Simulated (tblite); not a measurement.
**Run report: CH₂ClF₄OSi₂, geometry relaxation**

System: CH₂ClF₄OSi₂, multiplicity 2.
Method: GFN2-xTB geometry optimisation, gas phase (tblite 0.8.0).

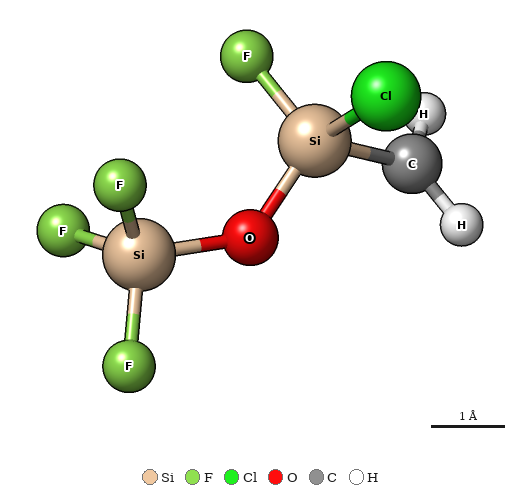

*The input geometry (ball-and-stick view, seen at a tilt).*

Bond lengths as drawn: Cl–Si 2.04 Å, C–H 1.09 Å, C–Si 1.80 Å, F–Si 1.58 to 1.62 Å and O–Si 1.64 Å.

**The input**
```
{"job": {"kind": "relax", "xc": "GFN2-xTB", "basis": "xTB"}, "charge": 0, "multiplicity": 2}
Si     0.875899     0.297432     0.102376
F      0.929662     1.349831    -1.080781
Cl     1.243769     1.209498     1.886508
O     -0.604912    -0.402627     0.201097
Si    -2.130849     0.094599    -0.134652
F     -2.382893     1.504622     0.545749
F     -2.289547     0.207547    -1.744992
F     -3.141290    -0.994580     0.435100
C      2.237438    -0.863540    -0.051363
H      3.031579    -0.670307    -0.765268
H      2.301131    -1.725445     0.611082
```

The first line tells a small driver script what to run in tblite; the rest is the geometry in Å.

Machine: 1 CPU thread, shared host.

Command:
```bash
OMP_NUM_THREADS=1 python <driver script> task.json out
```

**Log**
```
step      E/eV     max force
  0    -937.78230    1.555
  1    -937.90222    0.719
  2    -937.94453    0.613
  3    -937.96419    0.449
  4    -937.98982    0.427
  5    -938.00751    0.391
  6    -938.02214    0.321
  7    -938.02963    0.188
  8    -938.03437    0.173
  9    -938.03884    0.189
 10    -938.04354    0.229
 11    -938.04886    0.214
 12    -938.05436    0.226
 13    -938.05861    0.191
 14    -938.06096    0.141
 15    -938.06240    0.144
 16    -938.06449    0.150
 17    -938.06814    0.225
 18    -938.07280    0.223
 19    -938.07619    0.137
 20    -938.07795    0.108
 21    -938.07904    0.097
 22    -938.08039    0.138
 23    -938.08241    0.139
 24    -938.08424    0.115
 25    -938.08529    0.098
 26    -938.08598    0.099
 27    -938.08696    0.112
 28    -938.08857    0.127
 29    -938.09060    0.144
 30    -938.09221    0.108
 31    -938.09318    0.076
 32    -938.09407    0.094
 33    -938.09527    0.095
 34    -938.09657    0.096
 35    -938.09747    0.068
 36    -938.09799    0.062
 37    -938.09843    0.065
 38    -938.09902    0.081
 39    -938.09974    0.071
 40    -938.10030    0.053
 41    -938.10059    0.035
 42    -938.10076    0.047
 43    -938.10093    0.043
 44    -938.10109    0.035
 45    -938.10126    0.026
 46    -938.10136    0.026
 47    -938.10155    0.032
 48    -938.10175    0.032
 49    -938.10190    0.025
 50    -938.10196    0.022
 51    -938.10203    0.021
 52    -938.10214    0.023
 53    -938.10231    0.025
 54    -938.10249    0.027
 55    -938.10259    0.021
 56    -938.10263    0.019
 57    -938.10270    0.019
 58    -938.10283    0.022
 59    -938.10298    0.026
 60    -938.10309    0.018
 61    -938.10313    0.018
 62    -938.10316    0.017
 63    -938.10323    0.019
 64    -938.10336    0.029
 65    -938.10364    0.044
 66    -938.10403    0.067
 67    -938.10444    0.051
 68    -938.10466    0.074
 69    -938.10484    0.041
 70    -938.10509    0.043
 71    -938.10581    0.100
 72    -938.10668    0.086
 73    -938.10773    0.143
 74    -938.10812    0.076
 75    -938.10862    0.057
 76    -938.10872    0.042
 77    -938.10890    0.044
 78    -938.10905    0.061
 79    -938.10923    0.044
 80    -938.10939    0.064
 81    -938.10958    0.035
 82    -938.10972    0.061
 83    -938.10984    0.026
 84    -938.10990    0.025
 85    -938.11001    0.035
 86    -938.11008    0.032
 87    -938.11014    0.021
 88    -938.11017    0.012
 89    -938.11019    0.012
 90    -938.11022    0.016
 91    -938.11025    0.016
 92    -938.11027    0.012
 93    -938.11028    0.010
 94    -938.11029    0.006
```

**Trajectory as extended XYZ (Å, eV, eV/Å), 10 of the 33 frames kept, from step=0 to step=94**
```
11
Properties=species:S:1:pos:R:3:forces:R:3 step=0 energy=-937.78230
Si    0.8759    0.2974    0.1024   -0.4920   0.3840   1.2470
F     0.9297    1.3498   -1.0808   -0.2200   0.3590  -0.3260
Cl    1.2438    1.2095    1.8865   -0.2990   0.0310  -0.3820
O    -0.6049   -0.4026    0.2011   -1.2190   0.7810  -0.5270
Si   -2.1308    0.0946   -0.1347    1.0620  -0.5830  -0.6080
F    -2.3829    1.5046    0.5457   -0.1310  -0.4560  -0.3070
F    -2.2895    0.2075   -1.7450   -0.0170  -0.0520   1.5540
F    -3.1413   -0.9946    0.4351    0.5100   0.6130  -0.3210
C     2.2374   -0.8635   -0.0514    0.7040  -1.1260  -0.2810
H     3.0316   -0.6703   -0.7653   -0.1500  -0.2880   0.3830
H     2.3011   -1.7254    0.6111    0.2510   0.3360  -0.4330
11
Properties=species:S:1:pos:R:3:forces:R:3 step=12 energy=-938.05436
Si    0.9219    0.3211    0.1899    0.1430  -0.0070   0.0190
F     0.9033    1.3802   -1.0192    0.0980  -0.0680   0.0740
Cl    1.1282    1.3408    1.8934   -0.0210  -0.0400  -0.0950
O    -0.5845   -0.3248    0.1694    0.1000   0.0530  -0.0450
Si   -2.0783    0.1020   -0.1532    0.0340  -0.0450   0.0210
F    -2.4659    1.4797    0.5042   -0.0330   0.0560   0.0000
F    -2.3522    0.2184   -1.6988    0.0060   0.0060  -0.0250
F    -3.0449   -0.9891    0.4333   -0.0190  -0.1010   0.0430
C     2.2342   -0.9511   -0.0896   -0.0650   0.0710   0.0480
H     3.0473   -0.7586   -0.7759   -0.1840  -0.0610   0.1160
H     2.3610   -1.8116    0.5516   -0.0570   0.1370  -0.1550
11
Properties=species:S:1:pos:R:3:forces:R:3 step=21 energy=-938.07904
Si    0.9478    0.3665    0.2229    0.0920  -0.0290  -0.0080
F     1.0361    1.4009   -1.0002    0.0000   0.0410   0.0070
Cl    1.0856    1.4090    1.9095    0.0060  -0.0340  -0.0270
O    -0.5540   -0.2741    0.1316    0.0020   0.0530   0.0500
Si   -2.0714    0.0871   -0.1439    0.0170   0.0120  -0.0610
F    -2.5134    1.4648    0.4806   -0.0180  -0.0150   0.0740
F    -2.3637    0.2110   -1.6855   -0.0360  -0.0550  -0.0600
F    -2.9650   -1.0570    0.4631    0.0140   0.0060   0.0070
C     2.2009   -0.9508   -0.0723    0.0040  -0.0250  -0.0260
H     2.9776   -0.7937   -0.8014   -0.0200  -0.0120   0.0390
H     2.2896   -1.8568    0.5005   -0.0620   0.0600   0.0050
11
Properties=species:S:1:pos:R:3:forces:R:3 step=33 energy=-938.09527
Si    0.9939    0.4347    0.2145    0.0890  -0.0130  -0.0070
F     1.1425    1.4956   -0.9785   -0.0030   0.0330  -0.0030
Cl    1.1269    1.4241    1.9322    0.0400  -0.0180  -0.0220
O    -0.5255   -0.1419    0.0922   -0.0440  -0.0380   0.0080
Si   -2.0688    0.0860   -0.1573   -0.0230  -0.0420  -0.0130
F    -2.5941    1.4109    0.5136   -0.0380   0.0310  -0.0330
F    -2.4014    0.1237   -1.6957   -0.0200   0.0500  -0.0090
F    -2.8718   -1.1144    0.4688    0.0220  -0.0270   0.0310
C     2.1565   -0.9615   -0.0864    0.0620  -0.0640   0.0330
H     2.9674   -0.8805   -0.7914   -0.0640   0.0220   0.0570
H     2.1444   -1.8697    0.4929   -0.0210   0.0660  -0.0410
11
Properties=species:S:1:pos:R:3:forces:R:3 step=42 energy=-938.10076
Si    1.0143    0.4627    0.2008    0.0110  -0.0080   0.0170
F     1.1829    1.5516   -0.9635   -0.0050  -0.0220  -0.0120
Cl    1.1915    1.4164    1.9344    0.0050   0.0000   0.0020
O    -0.5175   -0.0810    0.0706   -0.0030   0.0120  -0.0070
Si   -2.0711    0.0770   -0.1641   -0.0250   0.0130  -0.0080
F    -2.6610    1.3819    0.4911   -0.0130   0.0420   0.0170
F    -2.4367    0.1151   -1.6950    0.0130  -0.0090  -0.0110
F    -2.8013   -1.1552    0.4886    0.0040  -0.0370   0.0070
C     2.1361   -0.9682   -0.0828    0.0180  -0.0140  -0.0050
H     2.9671   -0.9162   -0.7626    0.0040   0.0220   0.0080
H     2.0656   -1.8770    0.4875   -0.0100  -0.0010  -0.0090
11
Properties=species:S:1:pos:R:3:forces:R:3 step=54 energy=-938.10249
Si    1.0253    0.4745    0.2002    0.0010   0.0020   0.0070
F     1.2164    1.5503   -0.9731    0.0110  -0.0020   0.0100
Cl    1.2236    1.4163    1.9386    0.0060   0.0160  -0.0050
O    -0.5215   -0.0161    0.0679   -0.0040  -0.0200   0.0030
Si   -2.0794    0.0831   -0.1626   -0.0200  -0.0120  -0.0050
F    -2.7120    1.3703    0.4883   -0.0070   0.0110   0.0080
F    -2.4488    0.0951   -1.6929    0.0070   0.0030  -0.0090
F    -2.7553   -1.1799    0.4924   -0.0060  -0.0020   0.0080
C     2.1236   -0.9747   -0.0810    0.0150  -0.0130  -0.0140
H     2.9792   -0.9115   -0.7290    0.0080  -0.0020   0.0110
H     2.0190   -1.9005    0.4561   -0.0120   0.0190  -0.0140
11
Properties=species:S:1:pos:R:3:forces:R:3 step=63 energy=-938.10323
Si    1.0258    0.4725    0.2002    0.0020   0.0110   0.0000
F     1.2264    1.5436   -0.9756   -0.0110   0.0080  -0.0020
Cl    1.2362    1.4267    1.9310    0.0010   0.0050  -0.0020
O    -0.5251   -0.0095    0.0778   -0.0070  -0.0150   0.0030
Si   -2.0834    0.0823   -0.1587   -0.0100  -0.0100  -0.0040
F    -2.7297    1.3650    0.4878    0.0110   0.0140   0.0080
F    -2.4447    0.0933   -1.6912    0.0100  -0.0010  -0.0070
F    -2.7627   -1.1798    0.4948    0.0140  -0.0020   0.0020
C     2.1237   -0.9760   -0.0871    0.0060  -0.0100   0.0050
H     3.0008   -0.9007   -0.7046   -0.0050   0.0000   0.0090
H     2.0028   -1.9105    0.4304   -0.0110  -0.0010  -0.0120
11
Properties=species:S:1:pos:R:3:forces:R:3 step=75 energy=-938.10862
Si    1.0188    0.4840    0.1933    0.0220   0.0000  -0.0020
F     1.1356    1.5368   -1.0122   -0.0050   0.0000   0.0090
Cl    1.2926    1.4980    1.8804   -0.0110   0.0070  -0.0040
O    -0.5158   -0.0599    0.1558   -0.0130   0.0130   0.0000
Si   -2.0622    0.0675   -0.1389   -0.0060  -0.0130   0.0050
F    -2.6977    1.3635    0.4911   -0.0060   0.0180   0.0000
F    -2.3758    0.0843   -1.6820    0.0030   0.0040   0.0000
F    -2.7810   -1.1826    0.4935    0.0000  -0.0100   0.0030
C     2.1130   -0.9670   -0.0912    0.0240  -0.0140  -0.0350
H     3.0994   -0.8578   -0.5074   -0.0370  -0.0220   0.0370
H     1.8431   -1.9599    0.2224    0.0290   0.0170  -0.0130
11
Properties=species:S:1:pos:R:3:forces:R:3 step=84 energy=-938.10990
Si    1.0238    0.4918    0.1880    0.0080   0.0130   0.0130
F     1.1260    1.5416   -1.0222   -0.0030  -0.0090  -0.0040
Cl    1.3191    1.5241    1.8604    0.0070  -0.0020   0.0020
O    -0.5158   -0.0380    0.1837    0.0060  -0.0080  -0.0200
Si   -2.0602    0.0645   -0.1292    0.0000  -0.0020   0.0000
F    -2.7158    1.3569    0.4878   -0.0090   0.0000   0.0040
F    -2.3625    0.0724   -1.6747    0.0060   0.0030  -0.0040
F    -2.7632   -1.1983    0.4960   -0.0060   0.0010   0.0090
C     2.1044   -0.9698   -0.0988    0.0060   0.0130  -0.0100
H     3.1279   -0.8666   -0.4128   -0.0210  -0.0030   0.0130
H     1.7862   -1.9716    0.1268    0.0060  -0.0070  -0.0020
11
Properties=species:S:1:pos:R:3:forces:R:3 step=94 energy=-938.11029
Si    1.0257    0.4982    0.1863   -0.0010  -0.0010   0.0020
F     1.1159    1.5398   -1.0322    0.0020   0.0030  -0.0020
Cl    1.3423    1.5385    1.8490   -0.0020  -0.0020  -0.0020
O    -0.5139   -0.0317    0.1924   -0.0020  -0.0010  -0.0020
Si   -2.0581    0.0620   -0.1247    0.0000   0.0010   0.0020
F    -2.7272    1.3490    0.4894    0.0030  -0.0010  -0.0030
F    -2.3499    0.0664   -1.6724   -0.0030   0.0000   0.0030
F    -2.7582   -1.2015    0.5027    0.0010   0.0000   0.0000
C     2.0990   -0.9689   -0.1001   -0.0030  -0.0030   0.0040
H     3.1407   -0.8702   -0.3458    0.0030   0.0000   0.0000
H     1.7537   -1.9745    0.0604    0.0020   0.0020  -0.0020
```

**Summary**

- outcome: converged
- total energy: −938.1103 eV
- wall time: 3.1 s
- peak memory: 0.18 GiB

Hardware: one thread of Arm Neoverse V2. The machine was shared with other jobs.
